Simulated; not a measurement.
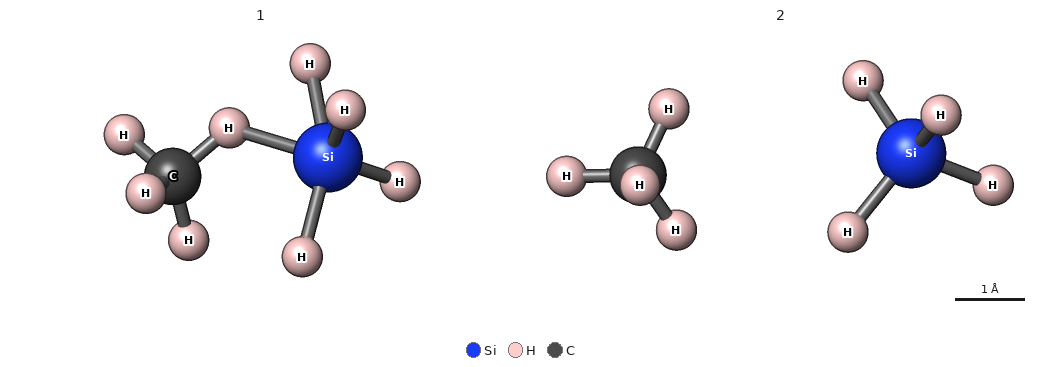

Two geometries of CH$_{8}$Si (started from a transition state, displaced along its imaginary mode), drawn at one scale. One is the start of a relaxation, the other its converged end. A ball-and-stick model, seen at a tilt.

Level of theory: RKS PBE0-D4/def2-TZVP. Set-up: force threshold 0.005 eV/Å; at most 200 steps.

Which geometry has the lower energy?

Answer. Structure 2 is the relaxed one. Over 20 accepted moves (21 points after the start) the energy falls by 257.9 kJ/mol. The largest force component goes from 2.4 to 0.0018 eV/Å. The line search rejected the trial step at point 15 of the run, counted from 0. The forces were under the threshold at step 16 (counted from 0), but the run went on from there. The largest moves after the best rigid fit, 1.28 Å, are those of H atoms. Largest moves by element: H 1.28 Å, Si 0.96 Å, C 0.85 Å. Some distances before and after: H–Si 1.669 → 3.864 Å, C–Si 2.359 → 4.160 Å, H–Si 1.583 → 1.484 Å, C–H 1.119 → 1.090 Å. Bonds break: H–Si (1.67 → 3.86 Å). Bond angles that change, for instance: H–Si–H 155.8° → 109.6°, H–Si–H 90.0° → 109.4°, H–Si–H 91.6° → 109.4°. The run took 30 s on 2 threads of Arm Neoverse V2 (shared host).
